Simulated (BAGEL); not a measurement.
# B3LYP/6-31G(d) (density fitting with cc-pvqz-jkfit, spherical functions) run of C2H7AlO (SMILES C[CH2][AlH][OH])

Aim: the energy change on altering one bond length of C2H7AlO at B3LYP/6-31G* (density fitting with cc-pvqz-jkfit, spherical functions), from 2 runs. 

Program for the calculation: BAGEL 1.2.2.

4 further runs of the same task are left out: 1 that didn't finish, 3 set aside as unsound or not needed.

**1. The structure to begin with**

C2H7AlO: 11 atoms, total charge 0, spin state singlet. As SMILES, `C[CH2][AlH][OH]`. Geometry: relaxed at PBE0-D4/def2-TZVP. This is one conformer, not always the lowest.

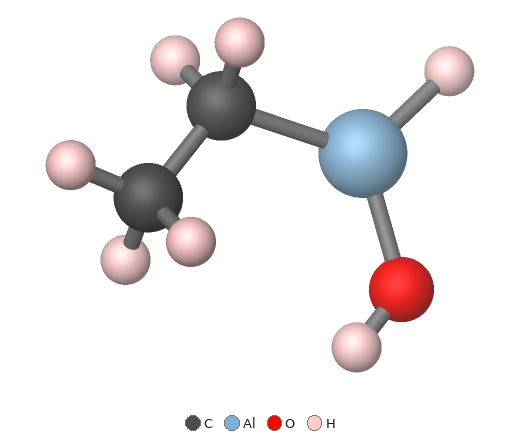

Viewed from a chosen angle; carbon dark grey, aluminium light blue, oxygen red, hydrogen pink.

**2. A single-point energy at B3LYP/6-31G(d) (density fitting with cc-pvqz-jkfit, spherical functions)**

File dft.json:

```json
{ "bagel": [

{
  "title": "molecule",
  "basis": "6-31gs.json",
  "df_basis": "cc-pvqz-jkfit",
  "angstrom": true,
  "geometry": [
    { "atom": "C", "xyz": [   -1.111600,    0.829400,    0.106400 ] },
    { "atom": "C", "xyz": [    0.175900,    0.388000,    0.802000 ] },
    { "atom": "Al", "xyz": [    1.254500,   -0.947900,   -0.137800 ] },
    { "atom": "O", "xyz": [    0.762600,   -1.576800,   -1.639300 ] },
    { "atom": "H", "xyz": [   -1.791000,   -0.011900,   -0.058700 ] },
    { "atom": "H", "xyz": [   -1.662600,    1.575000,    0.687600 ] },
    { "atom": "H", "xyz": [   -0.910600,    1.273300,   -0.872900 ] },
    { "atom": "H", "xyz": [   -0.049300,   -0.010000,    1.800700 ] },
    { "atom": "H", "xyz": [    0.818800,    1.256800,    0.997900 ] },
    { "atom": "H", "xyz": [    2.622300,   -1.522700,    0.412400 ] },
    { "atom": "H", "xyz": [   -0.043800,   -1.310100,   -2.077800 ] }
  ]
},
{ "title": "ks", "xc_func": "b3lyp" },
{ "title": "print", "file": "orbitals.molden", "orbitals": true }

]}
```

The basis set 6-31G* is read from a file made from the Basis Set Exchange's data (not shown).

On the command line:

```sh
$ BAGEL_NUM_THREADS=1 BAGEL dft.json > dft.out
```

What it wrote:

```text
* using 1 threads per process

  ===============================================================
  ===============================================================

  *** Geometry ***

  { "atom" : "C", "xyz" : [     -2.100620,      1.567339,      0.201067 ] },
  { "atom" : "C", "xyz" : [      0.332403,      0.733214,      1.515560 ] },
  { "atom" : "Al", "xyz" : [      2.370661,     -1.791271,     -0.260404 ] },
  { "atom" : "O", "xyz" : [      1.441105,     -2.979720,     -3.097828 ] },
  { "atom" : "H", "xyz" : [     -3.384499,     -0.022488,     -0.110927 ] },
  { "atom" : "H", "xyz" : [     -3.141859,      2.976319,      1.299376 ] },
  { "atom" : "H", "xyz" : [     -1.720785,      2.406188,     -1.649542 ] },
  { "atom" : "H", "xyz" : [     -0.093163,     -0.018897,      3.402830 ] },
  { "atom" : "H", "xyz" : [      1.547308,      2.375008,      1.885758 ] },
  { "atom" : "H", "xyz" : [      4.955429,     -2.877486,      0.779323 ] },
  { "atom" : "H", "xyz" : [     -0.082770,     -2.475730,     -3.926473 ] },

  Number of auxiliary basis functions:      823

  Since a DF basis is specified, we compute 2- and 3-index integrals:
    o Being stored without compression. Storage requirement is 0.036 GB

  Number of basis functions:       74
  Number of electrons      :       40

    * METHOD: MOLECULE                             0.54

  *** Kohn-Sham DFT ***

    * Removing 20500 points whose weight is below 1.00e-10
    * Grid points: 143466

  === Nuclear Repulsion ===
   154.6978061341

       - DIIS with orbital gradients will be used.

  === KS iteration (b3lyp / 6-31gs.json) ===
      0       -368.81117609          0.13192571           0.41
      1       -346.59104902          0.15139578           0.39
      2       -321.05203616          0.19203686           0.36
      3       -368.77056891          0.15825433           0.37
      4       -393.65208460          0.07893427           0.41
      5       -398.00687389          0.01736739           0.37
      6       -398.08798447          0.00898789           0.37
      7       -398.11508026          0.00411757           0.39
      8       -398.12170549          0.00093992           0.37
      9       -398.12210394          0.00015706           0.36
     10       -398.12211277          0.00002081           0.37
     11       -398.12211293          0.00000546           0.36
     12       -398.12211294          0.00000193           0.37
     13       -398.12211295          0.00000068           0.36
     14       -398.12211295          0.00000023           0.38
     15       -398.12211295          0.00000003           0.37
     16       -398.12211295          0.00000002           0.37
     17       -398.12211295          0.00000000           0.37
    * SCF iteration converged.

    * Permanent dipole moment:
           (    0.608699,    -0.479547,    -0.105198) a.u.

    * METHOD: KS                                   7.36

    * METHOD: PRINT                                0.01

  ===============================================================
```

It took 8.4 s on 1 thread of Intel Xeon 6975P-C (Granite Rapids), shared host; peak memory 0.51 GiB.

**3. The distorted shape, same level**

File input.json:

```json
{ "bagel" : [

{
  "title" : "molecule",
  "basis" : "6-31gs.json",
  "df_basis" : "cc-pvqz-jkfit",
  "angstrom" : true,
  "geometry" : [
    { "atom" : "C", "xyz" : [      -1.497879,       0.961830,      -0.102296 ] },
    { "atom" : "C", "xyz" : [       0.175900,       0.388000,       0.802000 ] },
    { "atom" : "Al", "xyz" : [       1.254500,      -0.947900,      -0.137800 ] },
    { "atom" : "O", "xyz" : [       0.762600,      -1.576800,      -1.639300 ] },
    { "atom" : "H", "xyz" : [      -2.177279,       0.120530,      -0.267396 ] },
    { "atom" : "H", "xyz" : [      -2.048879,       1.707430,       0.478904 ] },
    { "atom" : "H", "xyz" : [      -1.296879,       1.405730,      -1.081596 ] },
    { "atom" : "H", "xyz" : [      -0.049300,      -0.010000,       1.800700 ] },
    { "atom" : "H", "xyz" : [       0.818800,       1.256800,       0.997900 ] },
    { "atom" : "H", "xyz" : [       2.622300,      -1.522700,       0.412400 ] },
    { "atom" : "H", "xyz" : [      -0.043800,      -1.310100,      -2.077800 ] }
  ]
},

{
  "title" : "ks",
  "xc_func" : "b3lyp"
},

{
  "title" : "print",
  "file" : "orbitals.molden",
  "orbitals" : true
}

]}
```

The basis set 6-31G* is read from a file made from the Basis Set Exchange's data (not shown).

On the command line:

```sh
$ BAGEL_NUM_THREADS=1 BAGEL input.json > input.out
```

What it wrote:

```text
* using 1 threads per process

  ===============================================================
  ===============================================================

  *** Geometry ***

  { "atom" : "C", "xyz" : [     -2.830581,      1.817595,     -0.193311 ] },
  { "atom" : "C", "xyz" : [      0.332403,      0.733214,      1.515560 ] },
  { "atom" : "Al", "xyz" : [      2.370661,     -1.791271,     -0.260404 ] },
  { "atom" : "O", "xyz" : [      1.441105,     -2.979720,     -3.097828 ] },
  { "atom" : "H", "xyz" : [     -4.114461,      0.227769,     -0.505305 ] },
  { "atom" : "H", "xyz" : [     -3.871820,      3.226575,      0.904997 ] },
  { "atom" : "H", "xyz" : [     -2.450746,      2.656445,     -2.043920 ] },
  { "atom" : "H", "xyz" : [     -0.093163,     -0.018897,      3.402830 ] },
  { "atom" : "H", "xyz" : [      1.547308,      2.375008,      1.885758 ] },
  { "atom" : "H", "xyz" : [      4.955429,     -2.877486,      0.779323 ] },
  { "atom" : "H", "xyz" : [     -0.082770,     -2.475730,     -3.926473 ] },

  Number of auxiliary basis functions:      823

  Since a DF basis is specified, we compute 2- and 3-index integrals:
    o Being stored without compression. Storage requirement is 0.036 GB

  Number of basis functions:       74
  Number of electrons      :       40

    * METHOD: MOLECULE                             0.54

  *** Kohn-Sham DFT ***

    * Removing 19472 points whose weight is below 1.00e-10
    * Grid points: 144494

  === Nuclear Repulsion ===
   147.5063373874

       - DIIS with orbital gradients will be used.

  === KS iteration (b3lyp / 6-31gs.json) ===
      0       -362.13425187          0.12734884           0.42
      1       -231.31708601          0.18685979           0.39
      2       -306.66259672          0.12163452           0.36
      3       -349.80013765          0.14136067           0.36
      4       -393.71661663          0.07228676           0.39
      5       -394.08341623          0.07560967           0.41
      6       -394.07512047          0.07262435           0.36
      7       -384.35922555          0.10884756           0.37
      8       -394.71920137          0.06298782           0.36
      9       -397.99881316          0.01230425           0.39
     10       -398.04058034          0.00852997           0.37
     11       -398.06941767          0.00227233           0.36
     12       -398.07025444          0.00197083           0.37
     13       -398.07188446          0.00042440           0.36
     14       -398.07197354          0.00008394           0.37
     15       -398.07197593          0.00002104           0.37
     16       -398.07197598          0.00001719           0.35
     17       -398.07197610          0.00000133           0.36
     18       -398.07197610          0.00000060           0.37
     19       -398.07197610          0.00000042           0.37
     20       -398.07197610          0.00000016           0.36
     21       -398.07197610          0.00000003           0.36
     22       -398.07197610          0.00000000           0.36
    * SCF iteration converged.

    * Permanent dipole moment:
           (    0.611774,    -0.486538,    -0.112460) a.u.

    * METHOD: KS                                   9.18

    * METHOD: PRINT                                0.01

  ===============================================================
```

It took 10 s on 1 thread of Intel Xeon 6975P-C (Granite Rapids), shared host; peak memory 0.52 GiB.

**4. Summary of results**

Level: B3LYP/6-31G* (density fitting with cc-pvqz-jkfit, spherical functions).

```
                                                         quantity          value
                                        first shape: total energy  -398.12211 Eh
                                       first shape: dipole moment         1.99 D
                                         first shape: HOMO energy       -7.11 eV
                                         first shape: LUMO energy       -0.47 eV
                                       first shape: HOMO–LUMO gap        6.63 eV
                                    distorted shape: total energy  -398.07198 Eh
                                   distorted shape: dipole moment         2.01 D
                                     distorted shape: HOMO energy       -7.26 eV
                                     distorted shape: LUMO energy       -0.43 eV
                                   distorted shape: HOMO–LUMO gap        6.83 eV
energy change with the C1–C2 bond stretched from 1.529 to 1.987 Å       1.364 eV
```

**Reading.** With the C1–C2 bond stretched from 1.529 to 1.987 Å the energy rises by 1.36 eV (132 kJ/mol). The first shape isn't relaxed at this level, so the change isn't measured from a minimum.
